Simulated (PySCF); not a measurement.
# F6Mo, SMILES `F[Mo](F)(F)(F)(F)F`: electronic structure

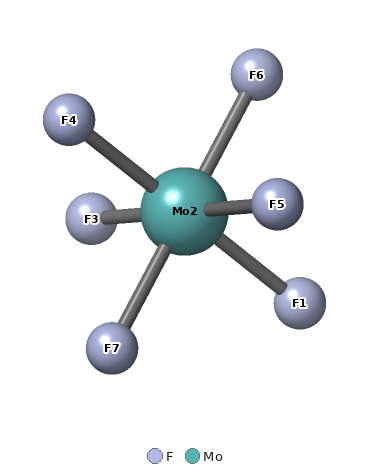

The molecule, with its atoms numbered as below. No frequency check shows the geometry to be a minimum.

Geometry (Å), atoms numbered from 1:

```
F1       1.0832   -0.6577   -1.1874
Mo2     -0.0000    0.0000   -0.0000
F3      -1.1157    0.4341   -1.2580
F4      -1.0832    0.6577    1.1874
F5       1.1157   -0.4340    1.2581
F6       0.7733    1.5475   -0.1518
F7      -0.7733   -1.5475    0.1517
```

Part 1: Bonding charge

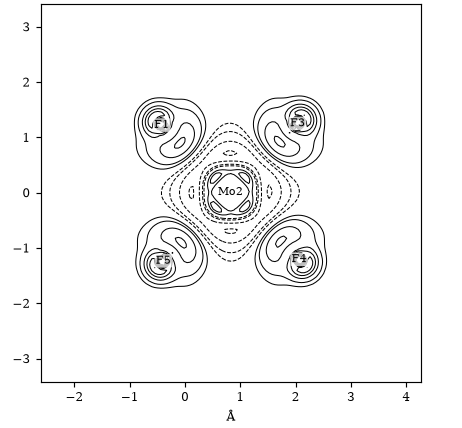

Deformation density (molecule less spherical, spin-averaged free atoms) in the plane of F1, Mo2, F3, F4 and F5; contours at ±0.05 to ±0.8 e/Å³; solid lines: gain, dashed lines: loss.

Level of theory: B3LYP/def2-SVP (PySCF), at a geometry from GFN2-xTB. Core potentials replace the inner electrons of Mo; spin–orbit coupling isn't included. This is a single-reference result, which may miss multireference character in this system.

Describe the bonding that the map shows.

Answer. Mo2–F3, Mo2–F4, F1–Mo2 and Mo2–F5: −0.02 e/Å³ at the bond critical point (bond length 1.74 Å, Mayer order 1.1); up to 0.6 Å beside the axis the gain reaches +0.24 e/Å³. In all, 1.4 electrons gather in the regions of gain relative to the promolecule. A small or negative value marks a very polar bond, one between electron-rich atoms, whose free-atom densities already overlap strongly, a long bond to a heavier atom, or a closed-shell contact such as a hydrogen bond.

Where do the Hirshfeld charges lie?

Answer. The highest Hirshfeld charge is on Mo2 (+1.02 e), the lowest on F1, F3, F4, F5, F6 and F7 (−0.17 e).

```json
{"atom": "F1", "charge (e)": "−0.17"}
{"atom": "Mo2", "charge (e)": "+1.02"}
{"atom": "F3", "charge (e)": "−0.17"}
{"atom": "F4", "charge (e)": "−0.17"}
{"atom": "F5", "charge (e)": "−0.17"}
{"atom": "F6", "charge (e)": "−0.17"}
{"atom": "F7", "charge (e)": "−0.17"}
```

Part 2: Bond critical points

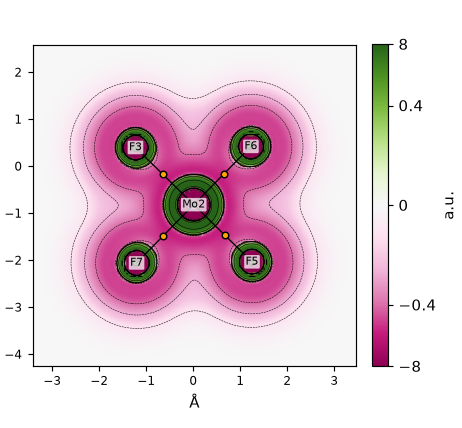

Negative Laplacian of the density (−∇²ρ) in the plane of Mo2, F3, F5, F6 and F7 (green positive, pink negative, colour scale in a.u., logarithmic beyond ±0.04), with bond paths and bond critical points (dots).

At which bond critical points in this plane is charge locally concentrated, and at which depleted?

Answer. At none is it concentrated. Depleted (∇²ρ > 0): Mo2–F3, Mo2–F7, Mo2–F6 and Mo2–F5 (+1.19 a.u., H = −0.082). A positive Laplacian with negative H is typical of metal–ligand bonds.

Part 3: Electrostatic potential

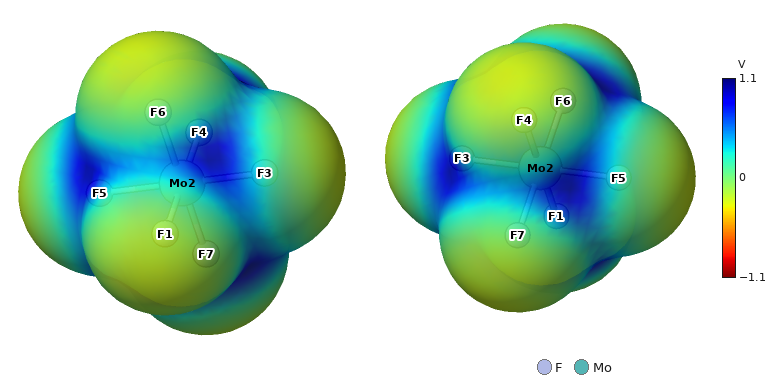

Electrostatic potential on the surface of electron density 0.001 a.u. (back view left, front view right).

Where are the extremes of the potential on the surface?

Answer. Highest: 1.00 V, near F6 (1.83 Å), F5 (1.95 Å) and F1 (1.96 Å), over Mo2 (2.3 Å), and at like points elsewhere. Lowest: −0.27 V, 1.6 Å from F3, and at like points elsewhere. The surface is sampled at points, so like sites can differ by a few per cent and only the strongest of them is named.

What volume does the surface enclose, and what is the dipole moment?

Answer. About 94 Å³; the dipole moment is 0.0 D.

Part 4: In an electric field

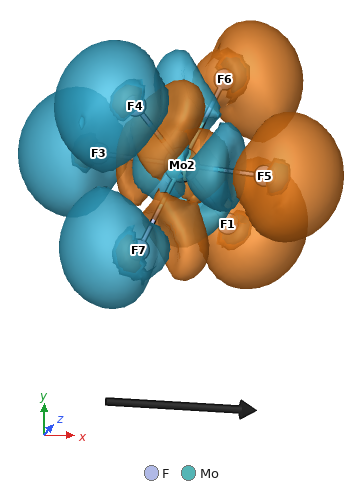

Change of the electron density in a uniform field of 0.51 V/Å along +x (arrow), surfaces at ±0.002 e/Å³ (light blue: gain, orange: loss).

Method: PBE0/def2-SVPD; geometry: GFN2-xTB; program: PySCF. Core potentials replace the inner electrons of Mo; spin–orbit coupling isn't included. This is a single-reference result, which may miss multireference character in this system.

The field was applied in both directions; the picture shows the one opposite to the script's first.

What dipole is induced, and what polarisability does it imply?

Answer. The induced dipole is 1.10 D (along the field); α along this axis, from the fields in both directions, is 43 bohr³ (6.4 Å³).

The PySCF runs shown took 15 s and 50 s on 1 thread of AMD EPYC 7R43 64-Core Processor (Zen 3), with other jobs on the host.
